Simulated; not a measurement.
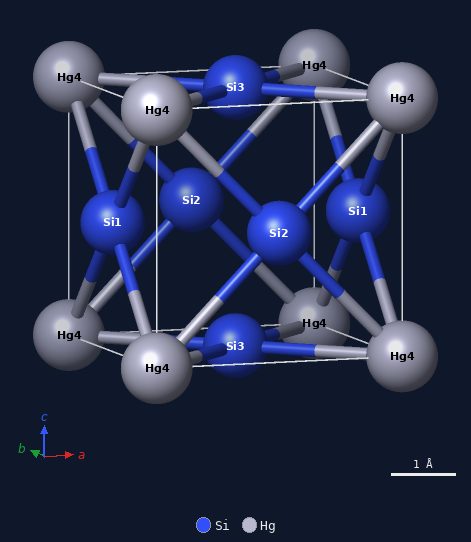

The input geometry (ball-and-stick view of the cell of the calculation, seen slightly off an axis; atoms are numbered from 1 in the order of the input).

## Run report: HgSi3, geometry relaxation

System: HgSi3 (4 atoms in the cell).
Method: DFT PBE, scalar-relativistic, plane waves, PAW, no spin polarisation.

The structure was made by swapping elements on the sites of another compound; it need not be a known phase. It belongs to a series of runs on one base structure; here: Cu3Au (L1_2) type (Pm-3m, No. 221). Figures and captions count atoms from 1; the log counts them from 0 in places.

Input
```yaml
crystal:
  lattice:
    - [4.0849047394, 0.0, 0.0]
    - [0.0, 4.0849047394, 0.0]
    - [0.0, 0.0, 4.0849047394]
  atoms:
    - { symbol: Si, position: [0.0, 0.5, 0.5] }
    - { symbol: Si, position: [0.5, 0.0, 0.5] }
    - { symbol: Si, position: [0.5, 0.5, 0.0] }
    - { symbol: Hg, position: [0.0, 0.0, 0.0] }
basis:
  ecutwfc: 420
kpoints:
  mp_grid: { grid: [12, 12, 12] }
hamiltonian:
  xc: pbe
scf:
  occupations: { method: gaussian, width: 0.1 }
output:
  forces: true
  stress: true
  eigenvalues: true
relax:
  adjacent_minimum: "off"
  f_tol: 0.01
  max_steps: 80
  cell: { stress_tol: 0.05 }
```

Run on 1 thread of Arm Neoverse V1, 24 GiB of memory available, shared host.

Command:
```bash
dft run input.yaml --threads 1 --pin off --max-ram 2560MiB --backend cpu --events-out ev --progress --plain --runs-dir out
```

What the program printed
```
Engine: dft, aarch64-unknown-linux-gnu
Pseudopotentials: kind: paw
Pseudopotential: Si, paw, valence charge 4, recommended cutoff 420 eV (normal), Si.paw
Pseudopotential: Hg, paw, valence charge 20, recommended cutoff 420 eV (normal), Hg.paw
Functional definition: PBE
  parameter kappa = 0.804
  parameter beta = 0.06672455060314922
  exchange = pbe_x(kappa = kappa, mu = beta*pi^2/3)
  correlation = pbe_c(beta = beta)
Crystal: 4 atoms, lattice volume = 68.163 Å³
Basis set: ecut = 420 eV, 1357 PW (Γ), exchange–correlation on 60×60×60 points (8 copies of the dense FFT grid, shifted against one another)
Bands: 20, of which v1, the nominal top of the filled ones, is band 16 counted from 1 (15 counted from 0)
Symmetry: 48 space group operations
Space group: Pm-3m (ITA 221), of the structure as read, at distance tolerance 4.1e-5 Å
k-points: 84 of 1728
Non-local potential: Si, projectors of the file, l = 0: 2, l = 1: 2, l = 2: 2
Non-local potential: Hg, projectors of the file, l = 0: 3, l = 1: 2, l = 2: 2, l = 3: 1
PAW form: soft (Blöchl's): semilocal exchange-correlation on the pseudo side does not see the compensation charge
PAW one-centre angular grid: Si, 110 points (default); XC on 64 Gauss nodes
PAW one-centre angular grid: Hg, 590 points (default); XC on 64 Gauss nodes
Initial density: superposition of atomic densities (neutral atoms: chi_scale 0, normalization atom), corrected by the library's trained network
Initial wavefunctions: pseudopotential atomic-orbital guess
Functional: x = pbe(κ = 0.804, μ = 0.2195149727645171), c = pbe(β = 0.06672455060314922)
SCF iter   1: F=—  HF=-15717.987366 eV  |F-HF|=—  |Δ(HF+E_count)|=         —  Δρ=2.40e-3  dr2=4.94e-3  ethr=1.77e-3  ⟨swp⟩=5.7  Hψ=7967  notcnv=0
preconditioner: auto → Kerker (q_TF=auto, 2.405 Å⁻¹)  [metal: Δε(μ)=0.026 eV  Ē_g=8.444 eV  σ=0.100 eV  W_gap=0.14  n_scr=18 (ndim 8)  ℏωp=22.0 eV  f_vac=0.000  D(μ)=1.85/eV (n_scr^D=18)]
SCF iter   2: F=—  HF=-15717.987503 eV  |F-HF|=—  |Δ(HF+E_count)|=   1.37e-4  Δρ=1.15e-3  dr2=1.55e-3  ethr=1.54e-5  ⟨swp⟩=2.1  Hψ=3004  notcnv=0
SCF iter   3: F=—  HF=-15717.987215 eV  |F-HF|=—  |Δ(HF+E_count)|=   2.89e-4  Δρ=3.92e-4  dr2=2.46e-4  ethr=4.86e-6  ⟨swp⟩=2.3  Hψ=2655  notcnv=0
SCF iter   4: F=—  HF=-15717.987144 eV  |F-HF|=—  |Δ(HF+E_count)|=   7.04e-5  Δρ=8.30e-5  dr2=3.43e-6  ethr=7.69e-7  ⟨swp⟩=2.0  Hψ=2568  notcnv=0
SCF iter   5: F=—  HF=-15717.987175 eV  |F-HF|=—  |Δ(HF+E_count)|=   3.07e-5  Δρ=1.67e-5  dr2=1.56e-7  ethr=1.07e-8  ⟨swp⟩=2.2  Hψ=2455  notcnv=0
SCF iter   6: F=-15717.987175 eV  HF=-15717.987175 eV  |F-HF|=2.14e-9  |Δ(HF+E_count)|=   2.62e-8  Δρ=3.68e-6  dr2=6.20e-9  ethr=3.13e-10  ⟨swp⟩=5.0  Hψ=6907  notcnv=0
SCF 1 converged in 6 iterations: F = -15717.987175 eV  dr2 = 6.20e-9
  greatest PAW one-centre occupation: 1.000 electrons in one spin orbital (limit 2), on the Hg atom at site 3 (counted from 0), in its partial waves of l = 0
relax step   1: F+E_penalty+E_count = -15717.98717484 eV  Δ(F+E_penalty+E_count) = +0.000e0 eV  max|allowed force component| = 3.287e-30 eV/Å  Δτ_max = 0.0000 Å  P = +4.760 GPa  Ω = 68.163 Å³  (6 SCF iters, dr2 threshold 1.00e-7 eV, accepted)
Crystal: 4 atoms, lattice volume = 74.482 Å³
Basis set: ecut = 420 eV, 1419 PW (Γ), exchange–correlation on 60×60×60 points (8 copies of the dense FFT grid, shifted against one another)
Initial density: handed on by an earlier stage of this run
Initial wavefunctions: those handed on with the density
iter 1 solved again at ethr=2.55e-4 eV; its pass at ethr=3.10e-3 eV (dr2=8.15e-2 eV) is discarded
SCF iter   1: F=—  HF=-15718.052385 eV  |F-HF|=—  |Δ(HF+E_count)|=         —  Δρ=6.54e-3  dr2=8.50e-2  ethr=2.55e-4  ⟨swp⟩=1.0  Hψ=9770  notcnv=0
preconditioner: auto → Kerker (q_TF=auto, 2.370 Å⁻¹)  [metal: Δε(μ)=0.038 eV  Ē_g=8.116 eV  σ=0.100 eV  W_gap=0.21  n_scr=18 (ndim 8)  ℏωp=21.1 eV  f_vac=0.000  D(μ)=1.92/eV (n_scr^D=18)]
SCF iter   2: F=—  HF=-15718.033360 eV  |F-HF|=—  |Δ(HF+E_count)|=   1.90e-2  Δρ=3.03e-3  dr2=2.21e-2  ethr=2.55e-4  ⟨swp⟩=2.0  Hψ=2453  notcnv=0
SCF iter   3: F=—  HF=-15718.026950 eV  |F-HF|=—  |Δ(HF+E_count)|=   6.41e-3  Δρ=9.78e-4  dr2=1.38e-3  ethr=6.90e-5  ⟨swp⟩=2.3  Hψ=2443  notcnv=0
SCF iter   4: F=—  HF=-15718.026612 eV  |F-HF|=—  |Δ(HF+E_count)|=   3.38e-4  Δρ=1.70e-4  dr2=2.78e-5  ethr=4.32e-6  ⟨swp⟩=2.5  Hψ=3163  notcnv=0
SCF iter   5: F=—  HF=-15718.026663 eV  |F-HF|=—  |Δ(HF+E_count)|=   5.07e-5  Δρ=4.91e-5  dr2=1.76e-6  ethr=8.68e-8  ⟨swp⟩=2.5  Hψ=2832  notcnv=0
SCF iter   6: F=-15718.026663 eV  HF=-15718.026663 eV  |F-HF|=1.74e-8  |Δ(HF+E_count)|=   1.60e-7  Δρ=8.34e-6  dr2=6.47e-8  ethr=1.25e-9  ⟨swp⟩=5.5  Hψ=7601  notcnv=0
SCF 2 converged in 6 iterations: F = -15718.026663 eV  dr2 = 6.47e-8
relax step   2: F+E_penalty+E_count = -15718.02666315 eV  Δ(F+E_penalty+E_count) = -3.949e-2 eV  max|allowed force component| = 2.630e-30 eV/Å  Δτ_max = 0.0000 Å  P = -2.143 GPa  Ω = 74.482 Å³  energy of the carried Pulay correction = -1.393e-3 eV  (6 SCF iters, dr2 threshold 4.00e-7 eV, accepted)
Crystal: 4 atoms, lattice volume = 72.399 Å³
Basis set: ecut = 420 eV, 1365 PW (Γ), exchange–correlation on 60×60×60 points (8 copies of the dense FFT grid, shifted against one another)
iter 1 solved again at ethr=2.43e-5 eV; its pass at ethr=3.10e-3 eV (dr2=7.77e-3 eV) is discarded
SCF iter   1: F=—  HF=-15718.045049 eV  |F-HF|=—  |Δ(HF+E_count)|=         —  Δρ=2.02e-3  dr2=7.56e-3  ethr=2.43e-5  ⟨swp⟩=1.4  Hψ=9339  notcnv=0
preconditioner: auto → Kerker (q_TF=auto, 2.381 Å⁻¹)  [metal: Δε(μ)=0.029 eV  Ē_g=8.076 eV  σ=0.100 eV  W_gap=0.16  n_scr=18 (ndim 8)  ℏωp=21.4 eV  f_vac=0.000  D(μ)=1.62/eV (n_scr^D=6)]
SCF iter   2: F=—  HF=-15718.043360 eV  |F-HF|=—  |Δ(HF+E_count)|=   1.69e-3  Δρ=9.09e-4  dr2=1.87e-3  ethr=2.36e-5  ⟨swp⟩=2.1  Hψ=2470  notcnv=0
SCF iter   3: F=—  HF=-15718.042819 eV  |F-HF|=—  |Δ(HF+E_count)|=   5.40e-4  Δρ=3.01e-4  dr2=1.30e-4  ethr=5.84e-6  ⟨swp⟩=2.4  Hψ=2466  notcnv=0
SCF iter   4: F=—  HF=-15718.042835 eV  |F-HF|=—  |Δ(HF+E_count)|=   1.54e-5  Δρ=5.57e-5  dr2=2.54e-6  ethr=4.06e-7  ⟨swp⟩=2.2  Hψ=2504  notcnv=0
SCF iter   5: F=-15718.042835 eV  HF=-15718.042835 eV  |F-HF|=5.11e-8  |Δ(HF+E_count)|=   1.95e-7  Δρ=1.57e-5  dr2=1.81e-7  ethr=1.25e-9  ⟨swp⟩=5.7  Hψ=7554  notcnv=0
SCF 3 converged in 5 iterations: F = -15718.042835 eV  dr2 = 1.81e-7
relax step   3: F+E_penalty+E_count = -15718.04283452 eV  Δ(F+E_penalty+E_count) = -1.617e-2 eV  max|allowed force component| = 1.611e-30 eV/Å  Δτ_max = 0.0000 Å  P = -0.223 GPa  Ω = 72.399 Å³  energy of the carried Pulay correction = -9.478e-4 eV  (5 SCF iters, dr2 threshold 4.00e-7 eV, accepted)
Crystal: 4 atoms, lattice volume = 72.164 Å³
iter 1 solved again at ethr=2.58e-7 eV; its pass at ethr=3.10e-3 eV (dr2=8.25e-5 eV) is discarded
SCF iter   1: F=—  HF=-15718.043027 eV  |F-HF|=—  |Δ(HF+E_count)|=         —  Δρ=2.45e-4  dr2=1.11e-4  ethr=2.58e-7  ⟨swp⟩=2.1  Hψ=9309  notcnv=0
preconditioner: auto → Kerker (q_TF=auto, 2.382 Å⁻¹)  [metal: Δε(μ)=0.029 eV  Ē_g=8.128 eV  σ=0.100 eV  W_gap=0.16  n_scr=18 (ndim 8)  ℏωp=21.4 eV  f_vac=0.000  D(μ)=1.68/eV (n_scr^D=6)]
SCF iter   2: F=—  HF=-15718.043048 eV  |F-HF|=—  |Δ(HF+E_count)|=   2.06e-5  Δρ=1.08e-4  dr2=2.68e-5  ethr=2.58e-7  ⟨swp⟩=2.6  Hψ=2512  notcnv=0
SCF iter   3: F=—  HF=-15718.043040 eV  |F-HF|=—  |Δ(HF+E_count)|=   7.71e-6  Δρ=3.69e-5  dr2=2.14e-6  ethr=8.37e-8  ⟨swp⟩=2.4  Hψ=2428  notcnv=0
SCF iter   4: F=-15718.043039 eV  HF=-15718.043039 eV  |F-HF|=1.59e-8  |Δ(HF+E_count)|=   5.46e-7  Δρ=7.66e-6  dr2=4.64e-8  ethr=3.90e-10  ⟨swp⟩=3.1  Hψ=6839  notcnv=0
SCF 4 converged in 4 iterations: F = -15718.043039 eV  dr2 = 4.64e-8
relax step   4: F+E_penalty+E_count = -15718.04303930 eV  Δ(F+E_penalty+E_count) = -2.048e-4 eV  max|allowed force component| = 4.930e-31 eV/Å  Δτ_max = 0.0000 Å  P = +0.014 GPa  Ω = 72.164 Å³  energy of the carried Pulay correction = -8.968e-4 eV  (4 SCF iters, dr2 threshold 1.25e-7 eV, accepted)
Initial wavefunctions: pseudopotential atomic-orbital guess (no wavefunctions were taken with the density)
iter 1 solved again at ethr=3.12e-8 eV; its pass at ethr=3.10e-3 eV (dr2=9.97e-6 eV) is discarded
SCF iter   1: F=—  HF=-15718.043854 eV  |F-HF|=—  |Δ(HF+E_count)|=         —  Δρ=1.90e-4  dr2=1.38e-6  ethr=3.12e-8  ⟨swp⟩=3.0  Hψ=12583  notcnv=0
preconditioner: auto → Kerker (q_TF=auto, 2.382 Å⁻¹)  [metal: Δε(μ)=0.029 eV  Ē_g=8.133 eV  σ=0.100 eV  W_gap=0.16  n_scr=18 (ndim 8)  ℏωp=21.4 eV  f_vac=0.000  D(μ)=1.69/eV (n_scr^D=6)]
SCF iter   2: F=—  HF=-15718.043962 eV  |F-HF|=—  |Δ(HF+E_count)|=   1.08e-4  Δρ=9.65e-5  dr2=3.55e-7  ethr=4.30e-9  ⟨swp⟩=2.0  Hψ=2927  notcnv=0
SCF iter   3: F=—  HF=-15718.043981 eV  |F-HF|=—  |Δ(HF+E_count)|=   1.93e-5  Δρ=6.84e-6  dr2=5.70e-9  ethr=1.11e-9  ⟨swp⟩=2.1  Hψ=3034  notcnv=0
SCF iter   4: F=—  HF=-15718.043981 eV  |F-HF|=—  |Δ(HF+E_count)|=   6.54e-8  Δρ=1.13e-6  dr2=8.25e-10  ethr=1.78e-11  ⟨swp⟩=2.0  Hψ=2974  notcnv=0
SCF iter   5: F=-15718.043981 eV  HF=-15718.043981 eV  |F-HF|=1.09e-11  |Δ(HF+E_count)|=   1.43e-9  Δρ=2.49e-7  dr2=3.27e-11  ethr=1.00e-12  ⟨swp⟩=3.4  Hψ=6703  notcnv=0
SCF 5 converged in 5 iterations: F = -15718.043981 eV  dr2 = 3.27e-11
relax step   5: F+E_penalty+E_count = -15718.04398115 eV  Δ(F+E_penalty+E_count) = -9.418e-4 eV  max|allowed force component| = 8.299e-31 eV/Å  Δτ_max = 0.0000 Å  P = +0.018 GPa  Ω = 72.164 Å³  stress off target by 1.82e-2 GPa  SCF on the basis re-selected at this cell (its energy is not comparable with the rows above)  (5 SCF iters)
```

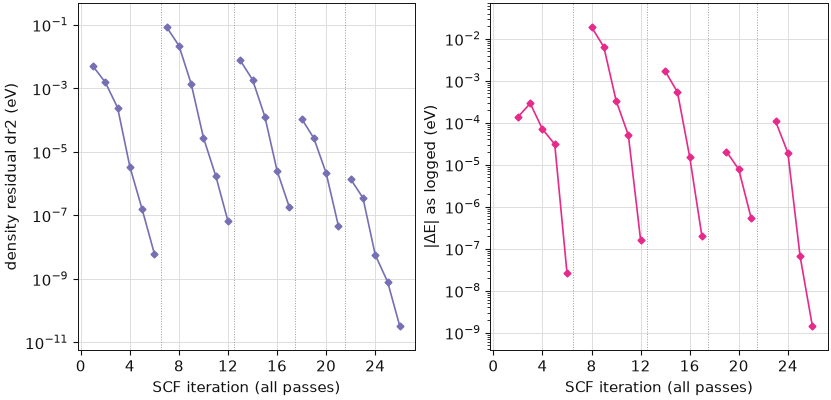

Convergence of the self-consistent field: density residual dr2 and size of the energy change against the SCF iteration. The dotted lines part the SCF passes of the relaxation: geometry steps, rejected trials and re-solves on a re-selected basis. The 5 passes take 4 to 6 iterations each, 26 in all.

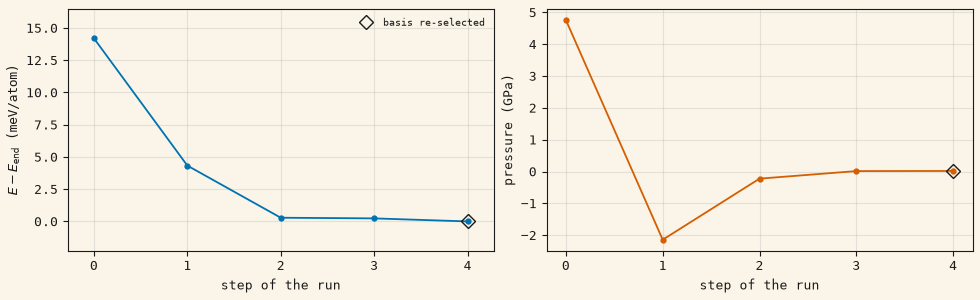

Progress of the relaxation, step by step (the first geometry is step 0 here and step 1 in the log).

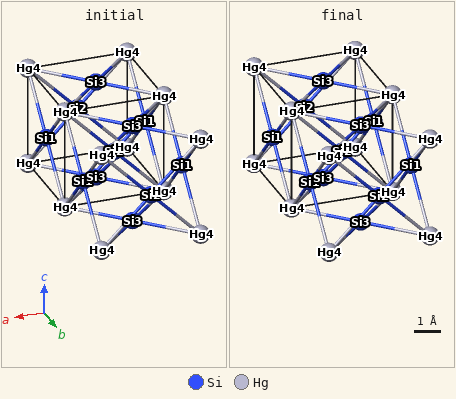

Before (left) and after (right) the relaxation, at one scale (ball-and-stick view of the cell of the calculation, repeated 1 × 2 × 1, seen at an oblique angle). The atoms keep their places relative to the cell (all moves are under 0.005 Å). The volume changes by +5.9 %, with a = b = c 4.085 → 4.163 Å (+1.9 %). Among the contacts that change: Si1–Hg4 2.888 → 2.944 Å. The space group stays Pm-3m (No. 221). After 3 geometry steps the energy has fallen by 14.0 meV per atom. All forces vanish by symmetry, so only the cell relaxes. Pressure: 4.76 GPa at the start and 0.02 GPa at the end. A last SCF at the same geometry on a re-selected plane-wave basis shifts the energy by −0.2 meV per atom. (Atoms are counted from 1 in the order of the input.)

```
basis re-selected at this cell: Δ(F+E_penalty+E_count) = -9.418e-4 eV, ΔP = +0.004 GPa vs the last step (what re-selecting the basis moved, of the pressure what is left beyond the Pulay correction that the steps carried, after the strain that the cell walked since its last selection, with what the two solves' SCF thresholds leave and, on support functions, any second-order correction that the steps lacked; it is no measure of the basis error at this ecutwfc). This SCF's stress stands 1.82e-2 GPa from its target on what of the cell is left free (relax.cell.stress_tol is 5.00e-2 GPa) and its largest allowed force component is 8.30e-31 eV/Å (relax.f_tol is 1.00e-2 eV/Å): within both
SCF converged after 5 iterations
Free energy (F): -15718.043981 eV
Harris-Foulkes:  -15718.043981 eV  (|F-HF|=1.09e-11)
Internal energy: -15718.035514 eV  (E = F + TS)
E sigma→0 (E₀):  -15718.039748 eV
Entropy (-TS):   -0.008467 eV (-2.117 meV/atom)
Fermi energy:    11.308420 eV
--- Per-component energies (eV) ---
  E_band       = -398.568768
  E_kinetic    = 718.305802
  E_local      = -3464.469910  (includes V_loc(G=0)·N_el)
  E_nonlocal   = 148.449828
  E_hartree    = 1523.110123
  E_xc         = -386.152585
  E_vxc        = -402.582959  (∫ρ·V_xc dr)
  E_paw        = -11478.840309  (= ΣΔE_a)
  E_vpaw       = -444.492507  (= ΣTr[D̂ρ^β])
  E_aug_tail   = 0.000994  (compensation charges beyond the density's cutoff)
  E_ewald      = -2778.439459
  E_smearing   = -0.008467  (= −TS)
  E_closure    = 0.000000  (closes the sum)
  Σ components = -15718.043981   (vs F -15718.043981, Δ=0.00e0)
--- Forces (eV/Å), atoms counted from 1 ---
  atom   1  Si     0.00000000     0.00000000    -0.00000000
  atom   2  Si     0.00000000     0.00000000     0.00000000
  atom   3  Si    -0.00000000    -0.00000000     0.00000000
  atom   4  Hg    -0.00000000    -0.00000000    -0.00000000
  max |Σ_I F_I| component: 8.87e-31 eV/Å
--- Stress (GPa, compression-positive) ---
        0.018189      -0.000000      -0.000000
       -0.000000       0.018189       0.000000
       -0.000000       0.000000       0.018189
  P = ⅓ Tr σ = 0.0182 GPa (0.182 kbar)
--- Band table (eV; the first three rows and the last of 84) ---
  k-point 0: bands = ["-104.2105", "-52.6506", "-52.6506", "-52.6506", "-1.1580", "3.0860", "3.0860", "3.7880", "3.7880", "3.7880", "7.3725", "7.3725", "7.3725", "7.8428", "7.8428", "9.0867", "13.5536", "13.5536", "13.5536", "15.8796"]
  k-point 1: bands = ["-104.2105", "-52.6506", "-52.6506", "-52.6506", "-1.0974", "3.0735", "3.1033", "3.7627", "3.7627", "3.7896", "6.4745", "7.4578", "7.4578", "7.8210", "8.3923", "9.6043", "13.4195", "13.4457", "13.4457", "15.3685"]
  k-point 2: bands = ["-104.2105", "-52.6507", "-52.6506", "-52.6506", "-0.9163", "3.0068", "3.1518", "3.6966", "3.6966", "3.7940", "5.4583", "7.7040", "7.7040", "7.7592", "8.6711", "10.8714", "13.0180", "13.0180", "13.1034", "14.3696"]
  k-point 83: bands = ["-104.2105", "-52.6509", "-52.6509", "-52.6509", "2.3468", "2.3468", "2.3468", "4.0190", "4.0190", "5.5839", "6.1540", "6.1540", "6.1540", "6.2594", "6.2594", "6.2594", "6.7655", "17.6852", "17.6852", "17.6852"]
--- Relaxed structure (4 steps of the walk, 4 accepted, 1 SCFs on fresh bases) ---
  F+E_penalty+E_count = -15718.04398115 eV   max|allowed force component| = 8.299e-31 eV/Å   (the final SCF, on the basis selected at the relaxed cell)
  cell:  # Å, volume = 72.1638 Å³
    - [4.163320965735248, 1.3180583056900145e-33, -3.8518598887744713e-34]
    - [9.328723168125674e-34, 4.163320965735248, -8.024708101613482e-36]
    - [-3.8518598887744713e-34, -8.024708101613482e-36, 4.163320965735248]
  atoms:
    - { symbol: Si, position: [-1.4242470130466675e-35, 0.5, 0.5] }
    - { symbol: Si, position: [0.5, -7.980694469660254e-36, 0.5] }
    - { symbol: Si, position: [0.5, 0.5, -9.085713703917634e-36] }
    - { symbol: Hg, position: [-1.4242470130472977e-35, -1.2277991491518756e-37, 4.6656367668782304e-36] }
```

Trajectory as extended XYZ (Å, eV, eV/Å), 5 frames, from step=1 to step=5
```
4
Lattice="4.0849 0.0000 0.0000 0.0000 4.0849 0.0000 0.0000 0.0000 4.0849" Properties=species:S:1:pos:R:3:forces:R:3 step=1 energy=-15717.98718 pressure_GPa=4.76
Si    0.0000    2.0425    2.0425    0.0000   0.0000   0.0000
Si    2.0425    0.0000    2.0425    0.0000   0.0000   0.0000
Si    2.0425    2.0425    0.0000    0.0000   0.0000   0.0000
Hg    0.0000    0.0000    0.0000    0.0000   0.0000   0.0000
4
Lattice="4.2074 0.0000 0.0000 0.0000 4.2074 0.0000 0.0000 0.0000 4.2074" Properties=species:S:1:pos:R:3:forces:R:3 step=2 energy=-15718.02666 pressure_GPa=-2.14
Si    0.0000    2.1037    2.1037    0.0000   0.0000   0.0000
Si    2.1037    0.0000    2.1037    0.0000   0.0000   0.0000
Si    2.1037    2.1037    0.0000    0.0000   0.0000   0.0000
Hg    0.0000    0.0000    0.0000    0.0000   0.0000   0.0000
4
Lattice="4.1678 0.0000 0.0000 0.0000 4.1678 0.0000 0.0000 0.0000 4.1678" Properties=species:S:1:pos:R:3:forces:R:3 step=3 energy=-15718.04284 pressure_GPa=-0.22
Si    0.0000    2.0839    2.0839    0.0000   0.0000   0.0000
Si    2.0839    0.0000    2.0839    0.0000   0.0000   0.0000
Si    2.0839    2.0839    0.0000    0.0000   0.0000   0.0000
Hg    0.0000    0.0000    0.0000    0.0000   0.0000   0.0000
4
Lattice="4.1633 0.0000 0.0000 0.0000 4.1633 0.0000 0.0000 0.0000 4.1633" Properties=species:S:1:pos:R:3:forces:R:3 step=4 energy=-15718.04304 pressure_GPa=0.01
Si    0.0000    2.0817    2.0817    0.0000   0.0000   0.0000
Si    2.0817    0.0000    2.0817    0.0000   0.0000   0.0000
Si    2.0817    2.0817    0.0000    0.0000   0.0000   0.0000
Hg    0.0000    0.0000    0.0000    0.0000   0.0000   0.0000
4
Lattice="4.1633 0.0000 0.0000 0.0000 4.1633 0.0000 0.0000 0.0000 4.1633" Properties=species:S:1:pos:R:3:forces:R:3 step=5 energy=-15718.04398 pressure_GPa=0.02
Si    0.0000    2.0817    2.0817    0.0000   0.0000   0.0000
Si    2.0817    0.0000    2.0817    0.0000   0.0000   0.0000
Si    2.0817    2.0817    0.0000    0.0000   0.0000   0.0000
Hg    0.0000    0.0000    0.0000    0.0000   0.0000   0.0000
```

Summary

- outcome: converged
- space group (tolerance 0.01 Å): Pm-3m (221)
- electrons treated: 32
- free energy: −15718.0440 eV
- Fermi energy: 11.308 eV
- gap on the k-point mesh: none (metallic)
- pressure: 0.02 GPa
- final volume: 72.16 Å³
- largest force (length of the vector) at the end: under 0.001 eV/Å
- final cell: a = 4.163 Å, b = 4.163 Å, c = 4.163 Å, α = 90.00°, β = 90.00°, γ = 90.00°
- wall time: 36 s
- peak memory: 0.39 GiB

Remarks

Spin–orbit coupling is left out, which matters for Hg.
